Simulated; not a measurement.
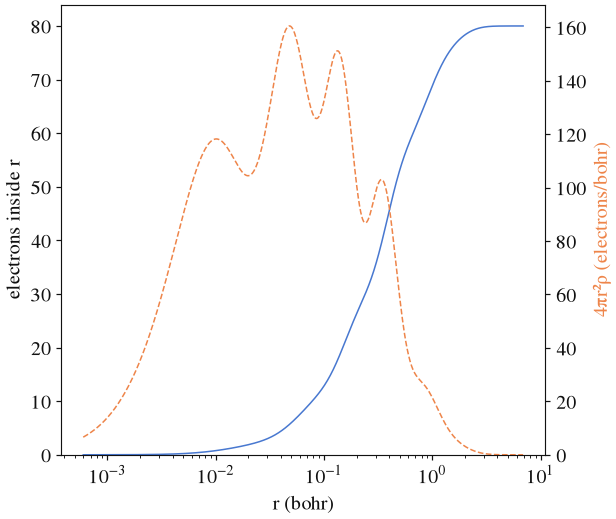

Po⁴⁺ (Z = 84, 80 electrons) in the configuration [Kr] 4d10 4f14 5s2 5p5 5d10 6s2 6p1 (high spin). All numbers are computed, not measured: scalar-relativistic Kohn-Sham, PBE, spin-polarised, spherical densities, finite nucleus (the in-house radial solver).

The plot shows the number of electrons inside radius r (solid) and the radial density 4πr²ρ (dashed).

Q: Read the plot.

Answer: The count levels off at 80 electrons. Half of them lie within 0.345 bohr, 90 % within 1.17 bohr and 99 % within 2.37 bohr. The radial density has minima at 0.0199, 0.0854 and 0.242 bohr, where the count stands at 1.9, 11.0 and 30.1; these part the shells that the density resolves.

Cost: the run behind this took 0.22 s of wall time on one thread (processor not recorded).
